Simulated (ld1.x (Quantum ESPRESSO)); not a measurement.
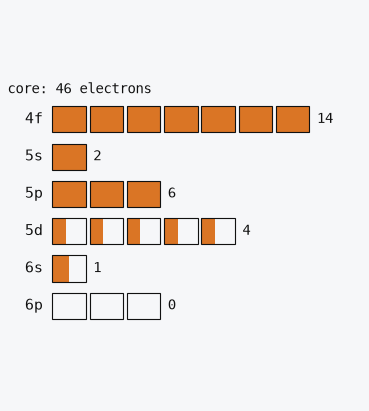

*The valence shells of the reference configuration: a box for each of the 2l + 1 orbitals, shaded by the share of the shell that is filled, with the electron count at the right.*

**Ta: pseudopotential generation (part 1 of 2)**

- system: tantalum (Ta, Z = 73), core [Kr] 4d10, reference valence 4f14 5s2 5p6 5d4 6s1 6p0, valence charge 27.
- method: TM potential, PBE, fully relativistic, made with ld1.x (Quantum ESPRESSO) 7.5

### Input file
```
 &input
   title='Ta', zed=73., rel=2, dft='PBE', iswitch=3,
   config='[Xe] 4f14 5d4 6s1 6p0', rel_dist='average',
   nld=7, rlderiv=2.45, eminld=-7.0, emaxld=5.0, deld=0.02
 /
 &inputp
   pseudotype=2, tm=.true., lloc=0,
   nlcc=.false.,
   file_pseudopw='Ta.UPF', file_wfcaegen='ae.wfc', file_wfcncgen='nc.wfc', file_beta='beta', file_chi='chi'
 /
4
5P  2  1   6.00   0.00  2.05  2.05  0.0
5D  3  2   4.00   0.00  2.25  2.25  0.0
4F  4  3  14.00   0.00  1.05  1.05  0.0
5S  1  0   2.00   0.00  1.65  1.65  0.0
 &test
   configts(1)='4f14 5s2 5p6 5d4 6s1 6p0'
 /
```

### Input of the test run
```
 &input
   title='Ta', zed=73., rel=2, dft='PBE', iswitch=2,
   config='[Xe] 4f14 5d4 6s1 6p0', rel_dist='average'
 /
 &test
   file_pseudo='Ta.UPF', nconf=8,
   configts(1)='4f14 5s2 5p6 5d4 6s1 6p0',
   configts(2)='4f14 5s2 5p6 5d3 6s2 6p0',
   configts(3)='4f14 5s2 5p6 5d3 6s1 6p0',
   configts(4)='4f14 5s2 5p6 5d3 6s0 6p0',
   configts(5)='4f14 5s2 5p6 5d3 6s0 6p2',
   configts(6)='4f13 5s2 5p6 5d4 6s1 6p0',
   configts(7)='4f14 5s2 5p5 5d3 6s2 6p0',
   configts(8)='4f14 5s2 5p6 5d3.5 6s1.5 6p0'
 /
```

Command:
```bash
ld1.x < Ta.in > Ta.out
```

### Output
```
     Program LD1 v.7.5
     --------------------------- All-electron run ----------------------------

     Ta
     dirac relativistic calculation

     atomic number is 73.00
     dft =PBE   lsd =0 sic =0 latt =0  beta=0.20 tr2=1.0E-14
     Exchange-correlation= PBE
                           (   1   4   3   4   0   0   0)
     mesh =1273 r(mesh) = 100.43799 a.u. xmin = -7.00 dx = 0.01250
     1 Ry =  13.60569312 eV, c = 137.03599908

     n l j   nl                  e(Ry)          e(Ha)          e(eV)
     Spin orbit split results
     1 0 0.5 1S 1( 2.00)     -4944.8353     -2472.4176    -67277.9115
     2 0 0.5 2S 1( 2.00)      -848.8889      -424.4444    -11549.7213
     2 1 0.5 2P 1( 2.00)      -811.1783      -405.5892    -11036.6436
     2 1 1.5 2P 1( 4.00)      -717.8112      -358.9056     -9766.3188
     3 0 0.5 3S 1( 2.00)      -194.3590       -97.1795     -2644.3892
     3 1 0.5 3P 1( 2.00)      -177.6209       -88.8105     -2416.6561
     3 1 1.5 3P 1( 4.00)      -157.5204       -78.7602     -2143.1741
     4 0 0.5 4S 1( 2.00)       -39.5273       -19.7637      -537.7966
     4 1 0.5 4P 1( 2.00)       -32.6301       -16.3150      -443.9547
     4 1 1.5 4P 1( 4.00)       -28.0020       -14.0010      -380.9869
     3 2 1.5 3D 1( 4.00)      -129.3017       -64.6509     -1759.2393
     3 2 2.5 3D 1( 6.00)      -124.9243       -62.4621     -1699.6813
     5 0 0.5 5S 1( 2.00)        -5.2299        -2.6150       -71.1571
     5 1 0.5 5P 1( 2.00)        -3.2403        -1.6202       -44.0868
     5 1 1.5 5P 1( 4.00)        -2.6027        -1.3014       -35.4118
     4 2 1.5 4D 1( 4.00)       -16.6801        -8.3400      -226.9442
     4 2 2.5 4D 1( 6.00)       -15.8300        -7.9150      -215.3776
     4 3 2.5 4F 1( 6.00)        -1.7678        -0.8839       -24.0515
     4 3 3.5 4F 1( 8.00)        -1.6221        -0.8111       -22.0704
     5 2 1.5 5D 1( 1.60)        -0.2189        -0.1094        -2.9776
     5 2 2.5 5D 1( 2.40)        -0.1801        -0.0901        -2.4504
     6 0 0.5 6S 1( 1.00)        -0.3653        -0.1827        -4.9707
     6 1 0.5 6P 1( 0.00)        -0.1098        -0.0549        -1.4933
     6 1 1.5 6P 1( 0.00)        -0.0826        -0.0413        -1.1234
     Averaged results
     1 0     1S 1( 2.00)     -4944.8353     -2472.4176    -67277.9115
     2 0     2S 1( 2.00)      -848.8889      -424.4444    -11549.7213
     2 1     2P 1( 6.00)      -748.9336      -374.4668    -10189.7604
     3 0     3S 1( 2.00)      -194.3590       -97.1795     -2644.3892
     3 1     3P 1( 6.00)      -164.2206       -82.1103     -2234.3348
     4 0     4S 1( 2.00)       -39.5273       -19.7637      -537.7966
     4 1     4P 1( 6.00)       -29.5447       -14.7724      -401.9762
     3 2     3D 1(10.00)      -126.6752       -63.3376     -1723.5045
     5 0     5S 1( 2.00)        -5.2299        -2.6150       -71.1571
     5 1     5P 1( 6.00)        -2.8153        -1.4076       -38.3035
     4 2     4D 1(10.00)       -16.1700        -8.0850      -220.0042
     4 3     4F 1(14.00)        -1.6845        -0.8423       -22.9195
     5 2     5D 1( 4.00)        -0.1956        -0.0978        -2.6613
     6 0     6S 1( 1.00)        -0.3653        -0.1827        -4.9707
     6 1     6P 1( 0.00)        -0.0916        -0.0458        -1.2467

     final scf error:  6.4E-15 reached in  29 iterations

     Etot =  -31251.649408 Ry,  -15625.824704 Ha, -425200.351435 eV

     Ekin =   35090.415133 Ry,   17545.207566 Ha,  477429.419856 eV
     Encl =  -77962.571380 Ry,  -38981.285690 Ha,-1060734.821273 eV
     Eh   =   12255.338543 Ry,    6127.669271 Ha,  166742.375329 eV
     Exc  =    -634.831704 Ry,    -317.415852 Ha,   -8637.325347 eV

     normalization and overlap integrals

     s(1S/1S) =  1.000000  <r> =   0.0187  <r2> =    0.0005  r(max) =   0.0116
     s(2S/2S) =  1.000000  <r> =   0.0783  <r2> =    0.0073  r(max) =   0.0670
     s(2P/2P) =  1.000000  <r> =   0.0649  <r2> =    0.0052  r(max) =   0.0503
     s(2P/2P) =  1.000000  <r> =   0.0727  <r2> =    0.0064  r(max) =   0.0570
     s(3S/3S) =  1.000000  <r> =   0.2043  <r2> =    0.0478  r(max) =   0.1891
     s(3P/3P) =  1.000000  <r> =   0.1943  <r2> =    0.0440  r(max) =   0.1776
     s(3P/3P) =  1.000000  <r> =   0.2088  <r2> =    0.0506  r(max) =   0.1915
     s(4S/4S) =  1.000000  <r> =   0.4586  <r2> =    0.2377  r(max) =   0.4315
     s(4P/4P) =  1.000000  <r> =   0.4644  <r2> =    0.2458  r(max) =   0.4315
     s(4P/4P) =  1.000000  <r> =   0.4975  <r2> =    0.2817  r(max) =   0.4593
     s(3D/3D) =  1.000000  <r> =   0.1829  <r2> =    0.0393  r(max) =   0.1491
     s(3D/3D) =  1.000000  <r> =   0.1874  <r2> =    0.0411  r(max) =   0.1529
     s(5S/5S) =  1.000000  <r> =   1.1028  <r2> =    1.3688  r(max) =   0.9847
     s(5P/5P) =  1.000000  <r> =   1.2246  <r2> =    1.7042  r(max) =   1.0613
     s(5P/5P) =  1.000000  <r> =   1.3340  <r2> =    2.0258  r(max) =   1.1584
     s(4D/4D) =  1.000000  <r> =   0.5164  <r2> =    0.3095  r(max) =   0.4536
     s(4D/4D) =  1.000000  <r> =   0.5279  <r2> =    0.3233  r(max) =   0.4651
     s(4F/4F) =  1.000000  <r> =   0.6345  <r2> =    0.5131  r(max) =   0.4369
     s(4F/4F) =  1.000000  <r> =   0.6456  <r2> =    0.5328  r(max) =   0.4424
     s(5D/5D) =  1.000000  <r> =   2.3211  <r2> =    6.7849  r(max) =   1.5833
     s(5D/5D) =  1.000000  <r> =   2.4644  <r2> =    7.7183  r(max) =   1.6438
     s(6S/6S) =  1.000000  <r> =   3.3978  <r2> =   13.2346  r(max) =   2.8138
     s(6P/6P) =  1.000000  <r> =   4.8612  <r2> =   27.8289  r(max) =   3.7511
     s(6P/6P) =  1.000000  <r> =   5.4359  <r2> =   34.8218  r(max) =   4.1977

     ------------------------ End of All-electron run ------------------------

     --------------------- Generating NC pseudopotential ---------------------

      Generating local pot.: lloc=0, matching radius rcloc =   1.6500

     Fully relativistic calculation: |psi|^2

     Wfc 5P LC norm =  0.99967946 SC norm =  0.00032045 missing  0.00000009

     Wfc 5P LC norm =  0.99972763 SC norm =  0.00027184 missing  0.00000053

     Wfc 5D LC norm =  0.99990150 SC norm =  0.00009841 missing  0.00000010

     Wfc 5D LC norm =  0.99991140 SC norm =  0.00008266 missing  0.00000594

     Wfc 4F LC norm =  0.99908780 SC norm =  0.00091219 missing  0.00000000

     Wfc 4F LC norm =  0.99910927 SC norm =  0.00089068 missing  0.00000005

      Wfc   5P  rcut= 2.033  Using Troullier-Martins method

      Wfc   5P  rcut= 2.033  Using Troullier-Martins method

      Wfc   5D  rcut= 2.247  Using Troullier-Martins method

      Wfc   5D  rcut= 2.247  Using Troullier-Martins method

      Wfc   4F  rcut= 1.061  Using Troullier-Martins method

      Wfc   4F  rcut= 1.061  Using Troullier-Martins method

     ------------------- End of pseudopotential generation -------------------

     --------------------------- All-electron run ----------------------------

     Ta
     dirac relativistic calculation

     atomic number is 73.00
     dft =PBE   lsd =0 sic =0 latt =0  beta=0.20 tr2=1.0E-14
     Exchange-correlation= PBE
                           (   1   4   3   4   0   0   0)
     mesh =1273 r(mesh) = 100.43799 a.u. xmin = -7.00 dx = 0.01250
     1 Ry =  13.60569312 eV, c = 137.03599908

     n l j   nl                  e(Ry)          e(Ha)          e(eV)
     Spin orbit split results
     1 0 0.5 1S 1( 2.00)     -4944.8353     -2472.4176    -67277.9115
     2 0 0.5 2S 1( 2.00)      -848.8889      -424.4444    -11549.7213
     2 1 0.5 2P 1( 2.00)      -811.1783      -405.5892    -11036.6436
     2 1 1.5 2P 1( 4.00)      -717.8112      -358.9056     -9766.3188
     3 0 0.5 3S 1( 2.00)      -194.3590       -97.1795     -2644.3892
     3 1 0.5 3P 1( 2.00)      -177.6209       -88.8105     -2416.6561
     3 1 1.5 3P 1( 4.00)      -157.5204       -78.7602     -2143.1741
     4 0 0.5 4S 1( 2.00)       -39.5273       -19.7637      -537.7966
     4 1 0.5 4P 1( 2.00)       -32.6301       -16.3150      -443.9547
     4 1 1.5 4P 1( 4.00)       -28.0020       -14.0010      -380.9869
     3 2 1.5 3D 1( 4.00)      -129.3017       -64.6509     -1759.2393
     3 2 2.5 3D 1( 6.00)      -124.9243       -62.4621     -1699.6813
     5 0 0.5 5S 1( 2.00)        -5.2299        -2.6150       -71.1571
     5 1 0.5 5P 1( 2.00)        -3.2403        -1.6202       -44.0868
     5 1 1.5 5P 1( 4.00)        -2.6027        -1.3014       -35.4118
     4 2 1.5 4D 1( 4.00)       -16.6801        -8.3400      -226.9442
     4 2 2.5 4D 1( 6.00)       -15.8300        -7.9150      -215.3776
     4 3 2.5 4F 1( 6.00)        -1.7678        -0.8839       -24.0515
     4 3 3.5 4F 1( 8.00)        -1.6221        -0.8111       -22.0704
     5 2 1.5 5D 1( 1.60)        -0.2189        -0.1094        -2.9776
     5 2 2.5 5D 1( 2.40)        -0.1801        -0.0901        -2.4504
     6 0 0.5 6S 1( 1.00)        -0.3653        -0.1827        -4.9707
     6 1 0.5 6P 1( 0.00)        -0.1098        -0.0549        -1.4933
     6 1 1.5 6P 1( 0.00)        -0.0826        -0.0413        -1.1234
     Averaged results
     1 0     1S 1( 2.00)     -4944.8353     -2472.4176    -67277.9115
     2 0     2S 1( 2.00)      -848.8889      -424.4444    -11549.7213
     2 1     2P 1( 6.00)      -748.9336      -374.4668    -10189.7604
     3 0     3S 1( 2.00)      -194.3590       -97.1795     -2644.3892
     3 1     3P 1( 6.00)      -164.2206       -82.1103     -2234.3348
     4 0     4S 1( 2.00)       -39.5273       -19.7637      -537.7966
     4 1     4P 1( 6.00)       -29.5447       -14.7724      -401.9762
     3 2     3D 1(10.00)      -126.6752       -63.3376     -1723.5045
     5 0     5S 1( 2.00)        -5.2299        -2.6150       -71.1571
     5 1     5P 1( 6.00)        -2.8153        -1.4076       -38.3035
     4 2     4D 1(10.00)       -16.1700        -8.0850      -220.0042
     4 3     4F 1(14.00)        -1.6845        -0.8423       -22.9195
     5 2     5D 1( 4.00)        -0.1956        -0.0978        -2.6613
     6 0     6S 1( 1.00)        -0.3653        -0.1827        -4.9707
     6 1     6P 1( 0.00)        -0.0916        -0.0458        -1.2467

     final scf error:  6.4E-15 reached in  29 iterations

     Etot =  -31251.649408 Ry,  -15625.824704 Ha, -425200.351435 eV

     Ekin =   35090.415133 Ry,   17545.207566 Ha,  477429.419856 eV
     Encl =  -77962.571380 Ry,  -38981.285690 Ha,-1060734.821273 eV
     Eh   =   12255.338543 Ry,    6127.669271 Ha,  166742.375329 eV
     Exc  =    -634.831704 Ry,    -317.415852 Ha,   -8637.325347 eV

     normalization and overlap integrals

     s(1S/1S) =  1.000000  <r> =   0.0187  <r2> =    0.0005  r(max) =   0.0116
     s(2S/2S) =  1.000000  <r> =   0.0783  <r2> =    0.0073  r(max) =   0.0670
     s(2P/2P) =  1.000000  <r> =   0.0649  <r2> =    0.0052  r(max) =   0.0503
     s(2P/2P) =  1.000000  <r> =   0.0727  <r2> =    0.0064  r(max) =   0.0570
     s(3S/3S) =  1.000000  <r> =   0.2043  <r2> =    0.0478  r(max) =   0.1891
     s(3P/3P) =  1.000000  <r> =   0.1943  <r2> =    0.0440  r(max) =   0.1776
     s(3P/3P) =  1.000000  <r> =   0.2088  <r2> =    0.0506  r(max) =   0.1915
     s(4S/4S) =  1.000000  <r> =   0.4586  <r2> =    0.2377  r(max) =   0.4315
     s(4P/4P) =  1.000000  <r> =   0.4644  <r2> =    0.2458  r(max) =   0.4315
     s(4P/4P) =  1.000000  <r> =   0.4975  <r2> =    0.2817  r(max) =   0.4593
     s(3D/3D) =  1.000000  <r> =   0.1829  <r2> =    0.0393  r(max) =   0.1491
     s(3D/3D) =  1.000000  <r> =   0.1874  <r2> =    0.0411  r(max) =   0.1529
     s(5S/5S) =  1.000000  <r> =   1.1028  <r2> =    1.3688  r(max) =   0.9847
     s(5P/5P) =  1.000000  <r> =   1.2246  <r2> =    1.7042  r(max) =   1.0613
     s(5P/5P) =  1.000000  <r> =   1.3340  <r2> =    2.0258  r(max) =   1.1584
     s(4D/4D) =  1.000000  <r> =   0.5164  <r2> =    0.3095  r(max) =   0.4536
     s(4D/4D) =  1.000000  <r> =   0.5279  <r2> =    0.3233  r(max) =   0.4651
     s(4F/4F) =  1.000000  <r> =   0.6345  <r2> =    0.5131  r(max) =   0.4369
     s(4F/4F) =  1.000000  <r> =   0.6456  <r2> =    0.5328  r(max) =   0.4424
     s(5D/5D) =  1.000000  <r> =   2.3211  <r2> =    6.7849  r(max) =   1.5833
     s(5D/5D) =  1.000000  <r> =   2.4644  <r2> =    7.7183  r(max) =   1.6438
     s(6S/6S) =  1.000000  <r> =   3.3978  <r2> =   13.2346  r(max) =   2.8138
     s(6P/6P) =  1.000000  <r> =   4.8612  <r2> =   27.8289  r(max) =   3.7511
     s(6P/6P) =  1.000000  <r> =   5.4359  <r2> =   34.8218  r(max) =   4.1977

     ------------------------ End of All-electron run ------------------------

     Computing logarithmic derivative in   2.43710

       Warning: n=4, l=3 expected 0 nodes, found 1
       Setting wfc to zero for this iteration
       (This warning will only be printed once per wavefunction)

       Warning: n=2, l=1 expected 0 nodes, found 1
       Setting wfc to zero for this iteration
       (This warning will only be printed once per wavefunction)

     Computing logarithmic derivative in   2.43710
     Computing the partial wave expansion
       no projector for channel:   0
     R is outside the sphere for l=    1 j= 0.50
     R is outside the sphere for l=    1 j= 1.50
     R is outside the sphere for l=    2 j= 1.50
     R is outside the sphere for l=    2 j= 2.50
     R is outside the sphere for l=    3 j= 2.50
     R is outside the sphere for l=    3 j= 3.50

     ---------------------- Testing the pseudopotential ----------------------

     Ta
     dirac relativistic calculation

     atomic number is 73.00   valence charge is 27.00
     dft =PBE   lsd =0 sic =0 latt =0  beta=0.20 tr2=1.0E-14
     mesh =1273 r(mesh) = 100.43799 xmin = -7.00 dx = 0.01250

     n l  j  nl             e AE (Ry)       e PS (Ry)    De AE-PS (Ry)
     4 3 2.5 4F   1( 6.00)       -1.76775       -1.76771       -0.00005
     4 3 3.5 4F   1( 8.00)       -1.62215       -1.62220        0.00005
     1 0 0.5 5S   1( 2.00)       -5.22995       -5.22995       -0.00000
     2 1 0.5 5P   1( 2.00)       -3.24032       -3.24032       -0.00000
     2 1 1.5 5P   1( 4.00)       -2.60272       -2.60272        0.00000
     3 2 1.5 5D   1( 1.60)       -0.21885       -0.21885       -0.00000
     3 2 2.5 5D   1( 2.40)       -0.18010       -0.18010        0.00000
     2 0 0.5 6S   1( 1.00)       -0.36534       -0.43998        0.07464  !
     3 1 0.5 6P   1( 0.00)       -0.10976       -0.13089        0.02113  !
     3 1 1.5 6P   1( 0.00)       -0.08257       -0.08553        0.00296

     eps = 6.7E-15  iter = 28

     Etot =  -31251.649408 Ry,  -15625.824704 Ha, -425200.351435 eV
     Etotps =  -661.295382 Ry,    -330.647691 Ha,   -8997.382025 eV

     Ekin =     719.319976 Ry,     359.659988 Ha,    9786.846846 eV
     Encl =   -1335.975902 Ry,    -667.987951 Ha,  -18176.878144 eV
     Ehrt =     625.563849 Ry,     312.781924 Ha,    8511.229753 eV
     Ecxc =     -53.925709 Ry,     -26.962854 Ha,    -733.696646 eV
     Epseu=    -616.277595 Ry,    -308.138797 Ha,   -8384.883835 eV

     ---------------------- End of pseudopotential test ----------------------
```

### Output of the test run (extracts)
```
     ---------------------- Testing the pseudopotential ----------------------

     Ta
     dirac relativistic calculation

     atomic number is 73.00   valence charge is 27.00
     dft =PBE   lsd =0 sic =0 latt =0  beta=0.20 tr2=1.0E-14
     mesh =1273 r(mesh) = 100.43799 xmin = -7.00 dx = 0.01250

     n l  j  nl             e AE (Ry)       e PS (Ry)    De AE-PS (Ry)
     4 3 2.5 4F   1( 6.00)       -1.76775       -1.76771       -0.00005
     4 3 3.5 4F   1( 8.00)       -1.62215       -1.62220        0.00005
     1 0 0.5 5S   1( 2.00)       -5.22995       -5.22995       -0.00000
     2 1 0.5 5P   1( 2.00)       -3.24032       -3.24032       -0.00000
     2 1 1.5 5P   1( 4.00)       -2.60272       -2.60272        0.00000
     3 2 1.5 5D   1( 1.60)       -0.21885       -0.21885       -0.00000
     3 2 2.5 5D   1( 2.40)       -0.18010       -0.18010        0.00000
     2 0 0.5 6S   1( 1.00)       -0.36534       -0.43998        0.07464  !
     3 1 0.5 6P   1( 0.00)       -0.10976       -0.13089        0.02113  !
     3 1 1.5 6P   1( 0.00)       -0.08257       -0.08553        0.00296

     eps = 5.2E-15  iter = 28

     Etot =  -31251.649408 Ry,  -15625.824704 Ha, -425200.351435 eV
     Etotps =  -661.295381 Ry,    -330.647691 Ha,   -8997.382021 eV

     Ekin =     719.319976 Ry,     359.659988 Ha,    9786.846846 eV
     Encl =   -1335.975902 Ry,    -667.987951 Ha,  -18176.878141 eV
     Ehrt =     625.563848 Ry,     312.781924 Ha,    8511.229750 eV
     Ecxc =     -53.925709 Ry,     -26.962854 Ha,    -733.696646 eV
     Epseu=    -616.277595 Ry,    -308.138797 Ha,   -8384.883830 eV

     ---------------------- End of pseudopotential test ----------------------

     ---------------------- Testing the pseudopotential ----------------------

     Ta
     dirac relativistic calculation

     atomic number is 73.00   valence charge is 27.00
     dft =PBE   lsd =0 sic =0 latt =0  beta=0.20 tr2=1.0E-14
     mesh =1273 r(mesh) = 100.43799 xmin = -7.00 dx = 0.01250

     n l  j  nl             e AE (Ry)       e PS (Ry)    De AE-PS (Ry)
     4 3 2.5 4F   1( 6.00)       -1.89169       -1.82957       -0.06212  !
     4 3 3.5 4F   1( 8.00)       -1.74604       -1.68450       -0.06154  !
     1 0 0.5 5S   1( 2.00)       -5.35320       -5.30848       -0.04472  !
     2 1 0.5 5P   1( 2.00)       -3.35793       -3.31792       -0.04001  !
     2 1 1.5 5P   1( 4.00)       -2.71489       -2.67776       -0.03713  !
     3 2 1.5 5D   1( 1.20)       -0.29042       -0.26659       -0.02382  !
     3 2 2.5 5D   1( 1.80)       -0.24748       -0.22481       -0.02267  !
     2 0 0.5 6S   1( 2.00)       -0.40025       -0.46577        0.06552  !
     3 1 0.5 6P   1( 0.00)       -0.12604       -0.14186        0.01582  !
     3 1 1.5 6P   1( 0.00)       -0.09407       -0.09026       -0.00381

     eps = 1.8E-15  iter = 22

     Etot =  -31251.802981 Ry,  -15625.901490 Ha, -425202.440895 eV
     Etotps =  -661.530149 Ry,    -330.765074 Ha,   -9000.576198 eV
     dEtot_ae =      -0.153572 Ry
     dEtot_ps =      -0.234768 Ry,   Delta E=       0.081195 Ry

     Ekin =     717.530328 Ry,     358.765164 Ha,    9762.497452 eV
     Encl =   -1333.603976 Ry,    -666.801988 Ha,  -18144.606445 eV
     Ehrt =     623.857285 Ry,     311.928642 Ha,    8488.010770 eV
     Ecxc =     -53.842685 Ry,     -26.921343 Ha,    -732.567051 eV
     Epseu=    -615.471101 Ry,    -307.735550 Ha,   -8373.910925 eV

     ---------------------- End of pseudopotential test ----------------------
```

(Continued in part 2.) Outcome of the run: generated; 4f5/2 isn't converged at 400 Ry in the Bessel test; the pseudo-atom misses its reference levels by up to 1.02 eV (6s, which has no pseudo-wave of its own); ld1.x warns of wrong node counts.

The run behind this needed 3.2 s on one thread (processor not recorded).
